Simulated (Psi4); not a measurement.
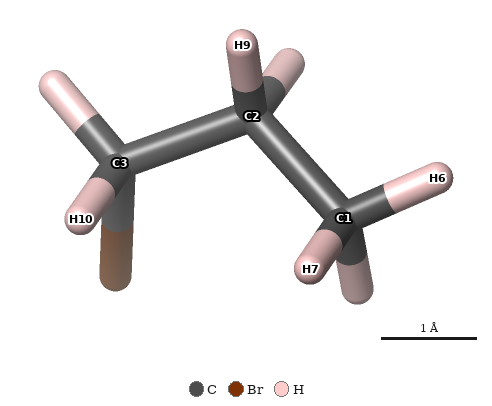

Fig. 1: The input geometry (stick view, seen at a tilt; atoms are numbered from 1 in the order of the input).

# Run report: C$_{3}$H$_{7}$Br, single-point calculation

The run: single-point calculation of C$_{3}$H$_{7}$Br. Method and program: B3LYP/6-31G*, RKS (Psi4 1.11).

The geometry comes from this level: PBE0-D4/def2-TZVP.

## The input (input.dat)
```
memory 1600 MB

molecule {
  0 1
  C     -0.555400     1.176300     0.174600
  C     -0.232700    -0.258200     0.548300
  C      0.751200    -0.933400    -0.376500
  Br     0.042600    -1.165200    -2.181600
  H     -1.020500     1.228900    -0.811600
  H     -1.242800     1.621500     0.896400
  H      0.349400     1.789900     0.151000
  H     -1.148000    -0.854800     0.598800
  H      0.212600    -0.288200     1.551000
  H      1.664500    -0.352300    -0.499500
  H      1.004600    -1.937400    -0.042700
  symmetry c1
}

set basis 6-31G*
set puream true
set e_convergence 1e-09
set d_convergence 1e-08
set scf_type pk
set dft_radial_points 99
set dft_spherical_points 590

result, w = energy("b3lyp", return_wfn=True)
```

Machine: 1 thread of Intel Xeon (Sapphire Rapids), 16 GiB of memory available, shared host.

Launch command:
```bash
psi4 input.dat output.dat -n 1
```

## The program's output
```
Psi4 1.11 release

   => Loading Basis Set <=

    Name: 6-31G*
    Role: ORBITAL
    Keyword: BASIS

         ---------------------------------------------------------
                                   SCF
                              RKS Reference
                        1 Threads,   1525 MiB Core
         ---------------------------------------------------------

  ==> Geometry <==

    Molecular point group: c1
    Full point group: C1

    Geometry (in Angstrom), charge = 0, multiplicity = 1:

       Center              X                  Y                   Z               Mass
    ------------   -----------------  -----------------  -----------------  -----------------
         C           -0.577843561926     1.921728196070     1.536815137375    12.000000000000
         C           -0.255143561926     0.487228196070     1.910515137375    12.000000000000
         C            0.728756438074    -0.187971803930     0.985715137375    12.000000000000
         BR           0.020156438074    -0.419771803930    -0.819384862625    78.918337600000
         H           -1.042943561926     1.974328196070     0.550615137375     1.007825032230
         H           -1.265243561926     2.366928196070     2.258615137375     1.007825032230
         H            0.326956438074     2.535328196070     1.513215137375     1.007825032230
         H           -1.170443561926    -0.109371803930     1.961015137375     1.007825032230
         H            0.190156438074     0.457228196070     2.913215137375     1.007825032230
         H            1.642056438074     0.393128196070     0.862715137375     1.007825032230
         H            0.982156438074    -1.191971803930     1.319515137375     1.007825032230

  Running in c1 symmetry.

  Rotational constants: A =      0.37291  B =      0.07605  C =      0.06769 [cm^-1]
  Rotational constants: A =  11179.62958  B =   2280.05135  C =   2029.27218 [MHz]
  Nuclear repulsion =  245.542620113147109

  Charge       = 0
  Multiplicity = 1
  Electrons    = 60
  Nalpha       = 30
  Nbeta        = 30

  ==> Algorithm <==

  SCF Algorithm Type is PK.
  DIIS enabled.
  MOM disabled.
  Fractional occupation disabled.
  Guess Type is SAD.
  Energy threshold   = 1.00e-09
  Density threshold  = 1.00e-08
  Integral threshold = 1.00e-12

  ==> Primary Basis <==

  Basis Set: 6-31G*
    Blend: 6-31G*
    Number of shells: 44
    Number of basis functions: 88
    Number of Cartesian functions: 94
    Spherical Harmonics?: true
    Max angular momentum: 2

  ==> DFT Potential <==

   => LibXC <=

    Version 7.1.2

   => Composite Functional: B3LYP <=

    B3LYP Hyb-GGA Exchange-Correlation Functional

    Deriv               =              1
    GGA                 =           TRUE
    Meta                =          FALSE

    Exchange Hybrid     =           TRUE
    MP2 Hybrid          =          FALSE

   => Exchange Functionals <=

    0.0800   Slater exchange
    0.7200         Becke 88

   => Exact (HF) Exchange <=

    0.2000               HF

   => Correlation Functionals <=

    0.1900   Vosko, Wilk & Nusair (VWN5_RPA)
    0.8100   Lee, Yang & Parr

   => LibXC Density Thresholds  <==

    XC_HYB_GGA_XC_B3LYP:  1.00E-15

   => Molecular Quadrature <=

    Radial Scheme          =       TREUTLER
    Pruning Scheme         =           NONE
    Nuclear Scheme         =       TREUTLER

    Blocking Scheme        =         OCTREE
    BS radius alpha        =              1
    Pruning alpha          =              1
    Radial Points          =             99
    Spherical Points       =            590
    Total Points           =         600002
    Total Blocks           =           4246
    Max Points             =            256
    Max Functions          =             86
    Weights Tolerance      =       1.00E-15

  ==> Integral Setup <==

  Using in-core PK algorithm.
   Calculation information:
      Number of atoms:                  11
      Number of AO shells:              44
      Number of primitives:            116
      Number of atomic orbitals:        94
      Number of basis functions:        88

      Integral cutoff                 1.00e-12
      Number of threads:                 1

  Performing in-core PK
  Using 15338972 doubles for integral storage.
  We computed 441113 shell quartets total.
  Whereas there are 490545 unique shell quartets.

  ==> DiskJK: Disk-Based J/K Matrices <==

    J tasked:                  Yes
    K tasked:                  Yes
    wK tasked:                  No
    Memory [MiB]:              457
    Schwarz Cutoff:          1E-12

  Cached 50.0% of DFT collocation blocks in 0.567 [GiB].

  Minimum eigenvalue in the overlap matrix is 6.4599866742E-03.
  Reciprocal condition number of the overlap matrix is 1.2060055685E-03.
    Using symmetric orthogonalization.

  ==> Pre-Iterations <==

  SCF Guess: Superposition of Atomic Densities via on-the-fly atomic UHF (no occupation information).

   -------------------------
    Irrep   Nso     Nmo
   -------------------------
     A         88      88
   -------------------------
    Total      88      88
   -------------------------

  ==> Iterations <==

                        Total Energy        Delta E     RMS |[F,P]|

   @RKS iter SAD: -2690.44656713683344   -2.69045e+03   0.00000e+00
   @RKS iter   1: -2691.89506160347901   -1.44849e+00   1.79471e-02 DIIS/ADIIS
   @RKS iter   2: -2691.85170987750598    4.33517e-02   1.67238e-02 DIIS/ADIIS
   @RKS iter   3: -2692.40436126235409   -5.52651e-01   1.65679e-03 DIIS/ADIIS
   @RKS iter   4: -2692.41402639655144   -9.66513e-03   4.64180e-04 DIIS/ADIIS
   @RKS iter   5: -2692.41474387241215   -7.17476e-04   1.88284e-04 DIIS/ADIIS
   @RKS iter   6: -2692.41489245699404   -1.48585e-04   2.74338e-05 DIIS
   @RKS iter   7: -2692.41489522613938   -2.76915e-06   6.16361e-06 DIIS
   @RKS iter   8: -2692.41489538315136   -1.57012e-07   1.01204e-06 DIIS
   @RKS iter   9: -2692.41489538767883   -4.52746e-09   1.96715e-07 DIIS
   @RKS iter  10: -2692.41489538781707   -1.38243e-10   7.65385e-08 DIIS
   @RKS iter  11: -2692.41489538784344   -2.63753e-11   1.17908e-08 DIIS
   @RKS iter  12: -2692.41489538784435   -9.09495e-13   1.65129e-09 DIIS
  Energy and wave function converged.

  ==> Post-Iterations <==

   Electrons on quadrature grid:
      Ntotal   =   59.9999989552 ; deviation = -1.045e-06

    Orbital Energies [Eh]
    ---------------------

    Doubly Occupied:

       1A   -482.800817     2A    -62.496435     3A    -56.315690
       4A    -56.312161     5A    -56.312119     6A    -10.233491
       7A    -10.191680     8A    -10.170795     9A     -8.693247
      10A     -6.522902    11A     -6.510547    12A     -6.510381
      13A     -2.616923    14A     -2.613425    15A     -2.613294
      16A     -2.603524    17A     -2.603522    18A     -0.829022
      19A     -0.757992    20A     -0.677264    21A     -0.592122
      22A     -0.475234    23A     -0.465460    24A     -0.425629
      25A     -0.387141    26A     -0.366286    27A     -0.357432
      28A     -0.339746    29A     -0.274095    30A     -0.271949

    Virtual:

      31A      0.006307    32A      0.087053    33A      0.126466
      34A      0.134860    35A      0.153496    36A      0.159471
      37A      0.177301    38A      0.182398    39A      0.210702
      40A      0.245454    41A      0.292978    42A      0.345697
      43A      0.354001    44A      0.380155    45A      0.475028
      46A      0.479579    47A      0.516470    48A      0.541150
      49A      0.568093    50A      0.594225    51A      0.617588
      52A      0.661620    53A      0.677709    54A      0.690382
      55A      0.735363    56A      0.806913    57A      0.843673
      58A      0.859862    59A      0.873032    60A      0.903257
      61A      0.930454    62A      0.938653    63A      0.964752
      64A      0.982729    65A      1.003937    66A      1.082870
      67A      1.415604    68A      1.459303    69A      1.504061
      70A      1.569694    71A      1.717259    72A      1.887095
      73A      1.914638    74A      1.946233    75A      2.015344
      76A      2.082730    77A      2.156313    78A      2.244665
      79A      2.323212    80A      2.360852    81A      2.406563
      82A      2.576711    83A      2.667114    84A      4.733952
      85A      4.738728    86A      4.801712    87A      4.806070
      88A      4.970218

    Final Occupation by Irrep:
              A
    DOCC [    30 ]
    NA   [    30 ]
    NB   [    30 ]

  @RKS Final Energy: -2692.41489538784435

   => Energetics <=

    Nuclear Repulsion Energy =            245.5426201131471089
    One-Electron Energy =               -4228.7187431327347440
    Two-Electron Energy =                1379.5125317781855756
    DFT Exchange-Correlation Energy =     -88.7513041464425214
    Empirical Dispersion Energy =           0.0000000000000000
    VV10 Nonlocal Energy =                  0.0000000000000000
    Total Energy =                      -2692.4148953878448083

Computation Completed

Properties will be evaluated at   0.000000,   0.000000,   0.000000 [a0]

Properties computed using the SCF density matrix

 Multipole Moments:

 ------------------------------------------------------------------------------------
     Multipole            Electronic (a.u.)      Nuclear  (a.u.)        Total (a.u.)
 ------------------------------------------------------------------------------------

 L = 1.  Multiply by 2.5417464519 to convert [e a0] to [Debye]
 Dipole X            :          0.7055643           -0.4860635            0.2195008
 Dipole Y            :         -9.3943131            9.5610538            0.1667407
 Dipole Z            :        -16.7378608           17.5720119            0.8341511
 Magnitude           :                                                    0.8785164

 ------------------------------------------------------------------------------------

	total time  =         20 seconds =       0.33 minutes

    Psi4 run time: 0:00:19.55
```

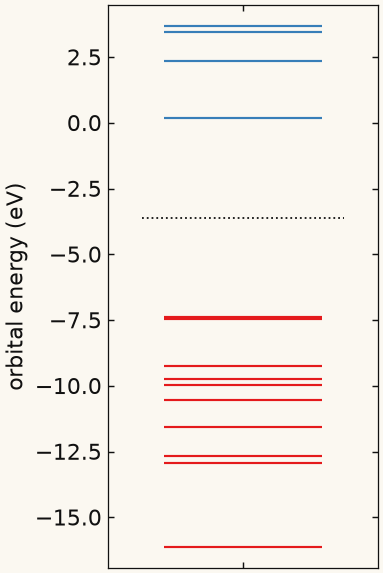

Fig. 2: Orbital energies near the frontier; the dotted line parts filled from empty levels, and levels within 0.02 eV of each other stand side by side. Highest filled −7.40 eV, lowest empty 0.17 eV, 7.57 eV apart.

## Results in brief

| quantity | value |
| --- | --- |
| outcome | converged |
| total energy | −2692.414895 hartree |
| basis functions | 88 |
| HOMO | −7.40 eV |
| LUMO | 0.17 eV |
| dipole moment | 2.23 D |
| wall time | 21 s |
| peak memory | 0.97 GiB |
